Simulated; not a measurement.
## Electronic structure of C2H10BN in real space

Input file:

```
crystal:
  periodic: [false, false, false]
  atoms:
    - {symbol: B, position_ang: [0.160611, 0.302509, -1.476740]}
    - {symbol: N, position_ang: [0.163573, 0.307564, 0.153940]}
    - {symbol: C, position_ang: [0.951700, -0.801455, 0.701721]}
    - {symbol: C, position_ang: [-1.196604, 0.340336, 0.701643]}
    - {symbol: H, position_ang: [0.627873, 1.181202, 0.408216]}
    - {symbol: H, position_ang: [1.969761, -0.748016, 0.297953]}
    - {symbol: H, position_ang: [0.499072, -1.744583, 0.367816]}
    - {symbol: H, position_ang: [0.976790, -0.771754, 1.802597]}
    - {symbol: H, position_ang: [-1.186077, 0.381843, 1.802369]}
    - {symbol: H, position_ang: [-1.723152, 1.211770, 0.294583]}
    - {symbol: H, position_ang: [-1.723737, -0.564498, 0.371129]}
    - {symbol: H, position_ang: [1.339801, 0.339461, -1.811093]}
    - {symbol: H, position_ang: [-0.460722, 1.305641, -1.810504]}
    - {symbol: H, position_ang: [-0.398919, -0.740009, -1.803612]}
basis:
  gaussian: {orbitals: def2-TZVP, initial_orbitals: start.molden}
hamiltonian: {xc: pbe0, dispersion: d4}
scf: {omitted_lower_state_checks: [starts]}
output: {orbitals: {seedname: orbitals}}
```

Launched as:

```sh
dft run in.yaml --threads 4 --pin off --events-out ev --progress --plain --max-ram 3916MiB
```

Geometry: PBE0-D4/def2-SVP.

The calculation used an electronic-structure code, RKS PBE0-D4/def2-TZVP.

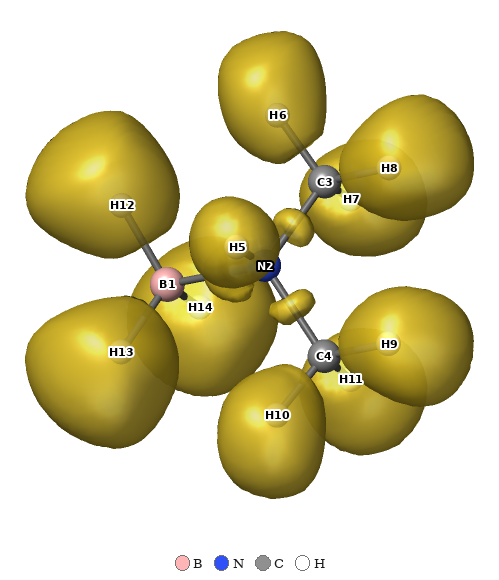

Figure 1. Isosurface of the electron localisation function at 0.85 (yellow), seen at a tilt. Only the valence region is drawn (cores and ρ < 0.01 e/Å³ removed).

> Describe the localisation domains.

The ELF exceeds this value in one region between bonded B–N atoms (shared pairs), two regions between bonded C–N atoms (shared pairs) and ten regions around hydrogen nuclei. Profiles from the grid: C–N (1.47 Å): the ELF peaks at about 0.95 between the atoms (localised, covalent bonding). B–N (1.63 Å): the ELF peaks at about 0.95 between the atoms, as expected for a shared but strongly polarised pair.

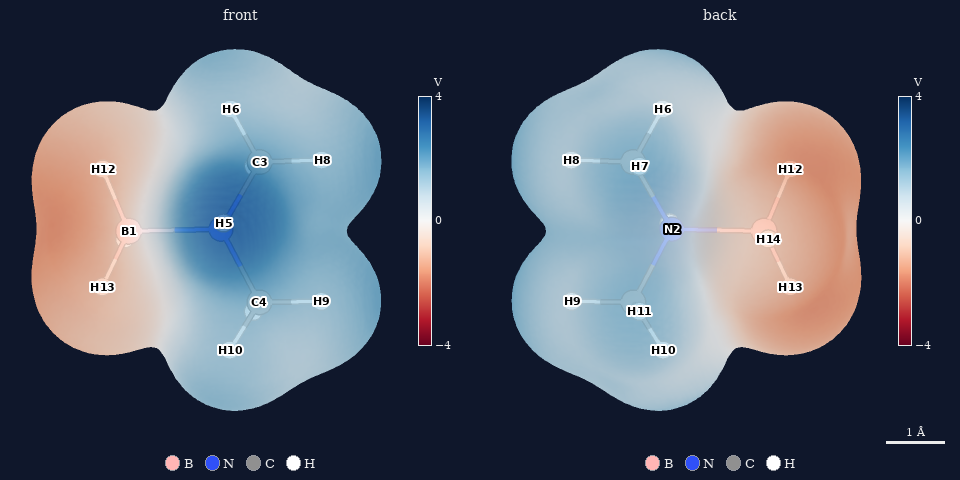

Figure 2. The electrostatic potential painted on the density surface at 0.004 e/bohr³, seen from the front and from behind; the colour scale runs from red (negative) to blue (positive).

> Where is the surface potential most negative and most positive?

The most negative region (about −1.7 V) lies over H12, the most positive (about +3.2 V) over H5.

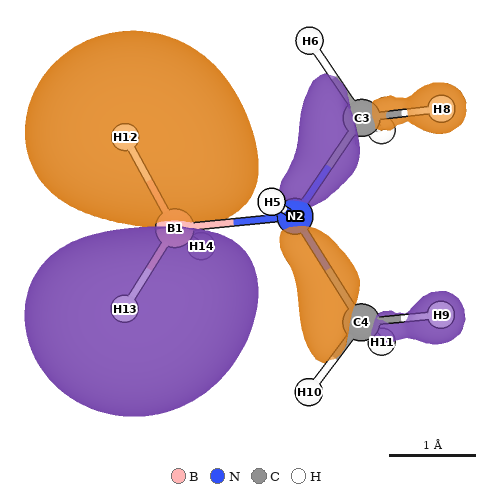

Figure 3. The HOMO at ±0.08 Å⁻³ᐟ² (orange and purple are the two phases), seen at a tilt.

> Describe this orbital and give its energy.

By Hirshfeld shares it lies mainly on B1 (about 40 %), H12 (about 25 %) and H13 (about 25 %). Its energy is −7.67 eV.

Cost: the PBE0-D4/def2-TZVP single point behind this (14 atoms in its input) needed 1.6 s on 4 threads of Arm Neoverse V1. The host was shared with other jobs. The program was a development build.
